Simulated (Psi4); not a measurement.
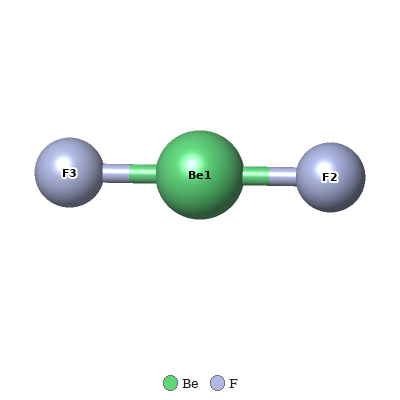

The molecule: BeF₂, SMILES [F][Be][F], singlet.

Unscaled harmonic wavenumbers and double-harmonic intensities, PBE0/def2-TZVP (dispersion D4), Psi4 1.11, at a geometry relaxed at this level, isolated molecule. Modes within 2 cm⁻¹ of each other count as one line, with their intensities summed.

> Which lines are the most intense, and is the structure a minimum?

The most intense lines lie at 1571.6 cm⁻¹ (385.3 km/mol) and 343.1 cm⁻¹ (320.8 km/mol). It has no imaginary mode, so it is a minimum.

```
      cm⁻¹  km/mol
343.1 (×2)   320.8
     724.9     0.0
    1571.6   385.3
```

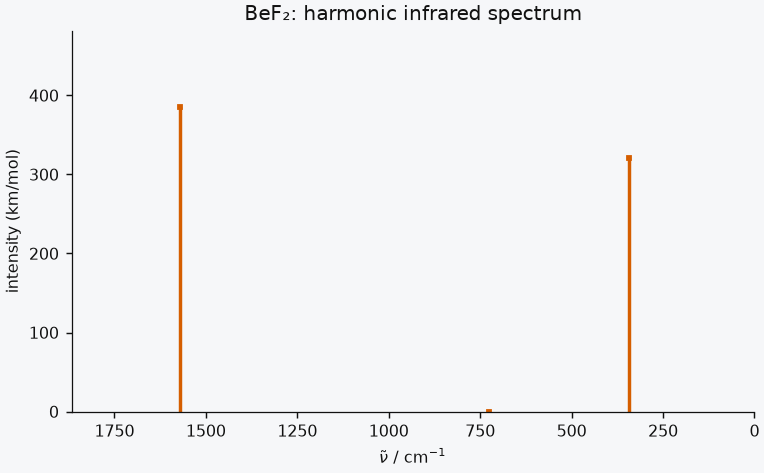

Time and hardware: the Psi4 run behind this (3 atoms in its input) needed 33 s of wall time on one thread of Intel Xeon Platinum 8488C (Sapphire Rapids). The host was shared, so the time is rough.
